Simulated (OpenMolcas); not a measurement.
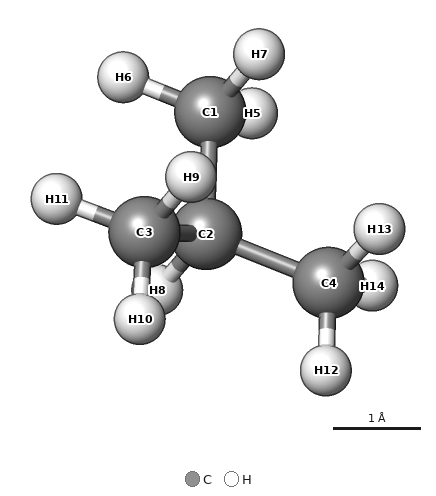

Fig. 1: The structure (ball-and-stick view, seen at a tilt; atoms are numbered from 1 in the order of the input). Bond lengths as drawn: C–C 1.53 Å and C–H 1.09 to 1.10 Å.

Single-point calculation, with input and output: C$_{4}$H$_{10}$ (part 1 of 2)

- system: C$_{4}$H$_{10}$, SMILES CC(C)C
- method: CASSCF/ANO-S-VDZP (OpenMolcas 26.06)

The geometry comes from this level: GFN2-xTB.

The input
```
&GATEWAY
 Coord
 14
 bohr
 C     -0.99186055     2.04088532    -1.53292694
 C     -0.64320608    -0.02373496     0.45164454
 C      1.63157064     0.56712571     2.12558284
 C     -0.32261404    -2.59551993    -0.81609712
 H     -2.64227176     1.65632605    -2.69675256
 H     -1.24279728     3.87429760    -0.63738572
 H      0.65692549     2.13820621    -2.75850881
 H     -2.33785578    -0.08380935     1.64156729
 H      3.35114582     0.63819831     0.99809665
 H      1.86561322    -0.87972420     3.56789741
 H      1.39393758     2.38222655     3.06175316
 H     -0.11576462    -4.07846361     0.59271260
 H      1.35138095    -2.59863798    -2.01133000
 H     -1.95420358    -3.03737570    -1.98621554
 Basis=ANO-S-VDZP
 Group=NoSym
 RICD

&SEWARD

&RASSCF
 FileOrb=$CurrDir/step1.ScfOrb
 Spin=1
 Nactel=6 0 0
 Inactive=14
 Ras2=6
 OrbListing=Nothing
```

Command:
```bash
export MOLCAS_MEM=1860
pymolcas step2.inp > step2.log
```

Log
```
--- Start Module: gateway ---

                                              &GATEWAY

                       available to each process: 1.9 GB of memory, 1 thread

++    Symmetry information:
      ---------------------

                    Character Table for C1

                             E
                    a        1  x, y, xy, Rz, z, xz, Ry, yz, Rx, I
--

++    Basis set information:
      ----------------------

      Basis set label: C.ANO-S...3S2P1D.

      Electronic valence basis set:
      ------------------
      Associated Effective Charge   6.000000 au
      Associated Actual Charge      6.000000 au
      Nuclear Model: Point charge

      Shell  nPrim  nBasis  Cartesian Spherical Contaminant
         s      10       3        X
         p       6       2        X
         d       3       1                 X

      Basis set label: H.ANO-S...2S1P.

      Electronic valence basis set:
      ------------------
      Associated Effective Charge   1.000000 au
      Associated Actual Charge      1.000000 au
      Nuclear Model: Point charge

      Shell  nPrim  nBasis  Cartesian Spherical Contaminant
         s       7       2        X
         p       3       1        X
--

++    Molecular structure info:
      -------------------------

                    ************************************************
                    **** Cartesian Coordinates / bohr, angstrom ****
                    ************************************************

     Center  Label                x              y              z                     x              y              z
        1      C1              -0.991861       2.040885      -1.532927             -0.524870       1.079990      -0.811190
        2      C2              -0.643206      -0.023735       0.451645             -0.340370      -0.012560       0.239000
        3      C3               1.631571       0.567126       2.125583              0.863390       0.300110       1.124810
        4      C4              -0.322614      -2.595520      -0.816097             -0.170720      -1.373490      -0.431860
        5      H5              -2.642272       1.656326      -2.696753             -1.398230       0.876490      -1.427060
        6      H6              -1.242797       3.874298      -0.637386             -0.657660       2.050190      -0.337290
        7      H7               0.656925       2.138206      -2.758509              0.347630       1.131490      -1.459740
        8      H8              -2.337856      -0.083809       1.641567             -1.237140      -0.044350       0.868680
        9      H9               3.351146       0.638198       0.998097              1.773350       0.337720       0.528170
       10      H10              1.865613      -0.879724       3.567897              0.987240      -0.465530       1.888050
       11      H11              1.393938       2.382227       3.061753              0.737640       1.260620       1.620210
       12      H12             -0.115765      -4.078464       0.592713             -0.061260      -2.158230       0.313650
       13      H13              1.351381      -2.598638      -2.011330              0.715120      -1.375140      -1.064350
       14      H14             -1.954204      -3.037376      -1.986216             -1.034120      -1.607310      -1.051060

                    ***************************************
                    *    InterNuclear Distances / bohr    *
                    ***************************************

               1 C1            2 C2            3 C3            4 C4            5 H5            6 H6
    1 C1       0.000000
    2 C2       2.884916        0.000000
    3 C3       4.736988        2.885445        0.000000
    4 C4       4.738986        2.885139        4.740743        0.000000
    5 H5       2.055780        4.090388        6.535060        5.195755        0.000000
    6 H6       2.055812        4.091473        5.180094        6.537371        3.334504        0.000000
    7 H7       2.056701        4.082820        5.222315        5.209666        3.334775        3.334985
    8 H8       4.050117        2.071560        4.051461        4.050926        4.684203        4.696743
    9 H9       5.218747        4.085537        2.057478        5.219650        7.114039        5.852474
   10 H10      6.535559        4.091201        2.056313        5.191503        8.123941        7.067344
   11 H11      5.188413        4.092832        2.056083        6.539284        7.069534        4.781451
   12 H12      6.536996        4.091322        5.194648        2.055883        7.077544        8.125870
   13 H13      5.219658        4.083472        5.216763        2.056903        5.875694        7.107488
   14 H14      5.188479        4.091932        6.538891        2.055845        4.796784        7.077900

               7 H7            8 H8            9 H9           10 H10          11 H11          12 H12
    7 H7       0.000000
    8 H8       5.767732        0.000000
    9 H9       4.860137        5.770623        0.000000
   10 H10      7.112823        4.691842        3.333882        0.000000
   11 H11      5.871813        4.693031        3.336312        3.334514        0.000000
   12 H12      7.104556        4.689888        5.867768        4.796824        7.079257        0.000000
   13 H13      4.845435        5.768751        4.851064        5.860621        7.109641        3.335182
   14 H14      5.848169        4.693778        7.110745        7.077756        8.127984        3.333855

              13 H13          14 H14
   13 H13      0.000000
   14 H14      3.334668        0.000000

                    *******************************************
                    *    InterNuclear Distances / angstrom    *
                    *******************************************

               1 C1            2 C2            3 C3            4 C4            5 H5            6 H6
    1 C1       0.000000
    2 C2       1.526632        0.000000
    3 C3       2.506706        1.526912        0.000000
    4 C4       2.507763        1.526750        2.508693        0.000000
    5 H5       1.087872        2.164540        3.458205        2.749475        0.000000
    6 H6       1.087889        2.165114        2.741188        3.459428        1.764544        0.000000
    7 H7       1.088359        2.160535        2.763530        2.756837        1.764687        1.764798
    8 H8       2.143229        1.096223        2.143941        2.143658        2.478774        2.485409
    9 H9       2.761642        2.161973        1.088770        2.762120        3.764587        3.096996
   10 H10      3.458469        2.164970        1.088154        2.747225        4.299004        3.739877
   11 H11      2.745590        2.165833        1.088032        3.460440        3.741036        2.530235
   12 H12      3.459229        2.165035        2.748890        1.087926        3.745275        4.300025
   13 H13      2.762124        2.160881        2.760592        1.088466        3.109284        3.761120
   14 H14      2.745625        2.165357        3.460232        1.087906        2.538349        3.745463

               7 H7            8 H8            9 H9           10 H10          11 H11          12 H12
    7 H7       0.000000
    8 H8       3.052153        0.000000
    9 H9       2.571874        3.053682        0.000000
   10 H10      3.763944        2.482816        1.764215        0.000000
   11 H11      3.107229        2.483445        1.765500        1.764549        0.000000
   12 H12      3.759569        2.481782        3.105089        2.538370        3.746181        0.000000
   13 H13      2.564094        3.052692        2.567072        3.101307        3.762260        1.764902
   14 H14      3.094718        2.483840        3.762844        3.745387        4.301144        1.764200

              13 H13          14 H14
   13 H13      0.000000
   14 H14      1.764630        0.000000

                    **************************************
                    *    Valence Bond Angles / degree    *
                    **************************************
                          Atom centers                 Phi
                      2 C2       1 C1       5 H5       110.65
                      2 C2       1 C1       6 H6       110.69
                      2 C2       1 C1       7 H7       110.30
                      5 H5       1 C1       6 H6       108.39
                      5 H5       1 C1       7 H7       108.37
                      6 H6       1 C1       7 H7       108.37
                      1 C1       2 C2       3 C3       110.35
                      1 C1       2 C2       4 C4       110.43
                      1 C1       2 C2       8 H8       108.48
                      3 C3       2 C2       4 C4       110.48
                      3 C3       2 C2       8 H8       108.52
                      4 C4       2 C2       8 H8       108.51
                      2 C2       3 C3       9 H9       110.37
                      2 C2       3 C3      10 H10      110.64
                      2 C2       3 C3      11 H11      110.72
                      9 H9       3 C3      10 H10      108.27
                      9 H9       3 C3      11 H11      108.40
                     10 H10      3 C3      11 H11      108.36
                      2 C2       4 C4      12 H12      110.67
                      2 C2       4 C4      13 H13      110.31
                      2 C2       4 C4      14 H14      110.70
                     12 H12      4 C4      13 H13      108.37
                     12 H12      4 C4      14 H14      108.35
                     13 H13      4 C4      14 H14      108.35

           ***************************************************************
           *              Valence Dihedral Angles / degree               *
           ***************************************************************
                    Atom centers                       Phi1     Phi2     Theta
           5 H5       1 C1       2 C2       8 H8        110.65   108.48   -59.63
           6 H6       1 C1       2 C2       8 H8        110.69   108.48    60.55
           7 H7       1 C1       2 C2       8 H8        110.30   108.48  -179.52
           3 C3       2 C2       1 C1       5 H5        110.35   110.65  -178.39
           3 C3       2 C2       1 C1       6 H6        110.35   110.69   -58.21
           3 C3       2 C2       1 C1       7 H7        110.35   110.30    61.72
           4 C4       2 C2       1 C1       5 H5        110.43   110.65    59.17
           4 C4       2 C2       1 C1       6 H6        110.43   110.69   179.35
           4 C4       2 C2       1 C1       7 H7        110.43   110.30   -60.72
           1 C1       2 C2       3 C3       9 H9        110.35   110.37   -61.33
           1 C1       2 C2       3 C3      10 H10       110.35   110.64   178.85
           1 C1       2 C2       3 C3      11 H11       110.35   110.72    58.70
           4 C4       2 C2       3 C3       9 H9        110.48   110.37    61.09
           4 C4       2 C2       3 C3      10 H10       110.48   110.64   -58.74
           4 C4       2 C2       3 C3      11 H11       110.48   110.72  -178.89
           8 H8       2 C2       3 C3       9 H9        108.52   110.37   179.93
           8 H8       2 C2       3 C3      10 H10       108.52   110.64    60.11
           8 H8       2 C2       3 C3      11 H11       108.52   110.72   -60.04
           1 C1       2 C2       4 C4      12 H12       110.43   110.67  -178.73
           1 C1       2 C2       4 C4      13 H13       110.43   110.31    61.34
           1 C1       2 C2       4 C4      14 H14       110.43   110.70   -58.58
           3 C3       2 C2       4 C4      12 H12       110.48   110.67    58.91
           3 C3       2 C2       4 C4      13 H13       110.48   110.31   -61.02
           3 C3       2 C2       4 C4      14 H14       110.48   110.70   179.06
           8 H8       2 C2       4 C4      12 H12       108.51   110.67   -59.95
           8 H8       2 C2       4 C4      13 H13       108.51   110.31  -179.88
           8 H8       2 C2       4 C4      14 H14       108.51   110.70    60.21
--

            Nuclear Potential Energy            135.19939914 au

--- Stop Module: gateway /rc=_RC_ALL_IS_WELL_ ---

--- Start Module: seward ---

                                              &SEWARD

                       available to each process: 1.9 GB of memory, 1 thread

               SEWARD will generate:
                  Multipole Moment integrals up to order  2
                  Kinetic Energy integrals
                  Nuclear Attraction integrals (point charge)
                  One-Electron Hamiltonian integrals
                  Velocity integrals
                  Orbital angular momentum around ( -0.0617  -0.0021   0.0432 )
                  Velocity quadrupole around ( -0.0617  -0.0021   0.0432 )
                  RI decomposed two-electron repulsion integrals stored Cholesky style
                   - acCD auxiliary basis
                   - CD Threshold:   1.00E-04

                   Integrals are discarded if absolute value <: 1.00E-14
                   Integral cutoff threshold is set to       <: 1.00E-16

            Nuclear Potential Energy            135.19939914 au

      Basis set specifications :
      Symmetry species         a
      Basis functions          106

--- Stop Module: seward /rc=_RC_ALL_IS_WELL_ ---
--- Module seward spent 1 second ---

--- Start Module: rasscf ---

                                              &RASSCF

                       available to each process: 1.9 GB of memory, 1 thread

      Header of the ONEINT file:
      --------------------------

      OrdInt status: non-squared
```

Run time: the OpenMolcas run behind this (14 atoms in its input) took 12 s of wall time on one thread of Intel Xeon Platinum 8488C (Sapphire Rapids). The host was shared, so the time is rough.
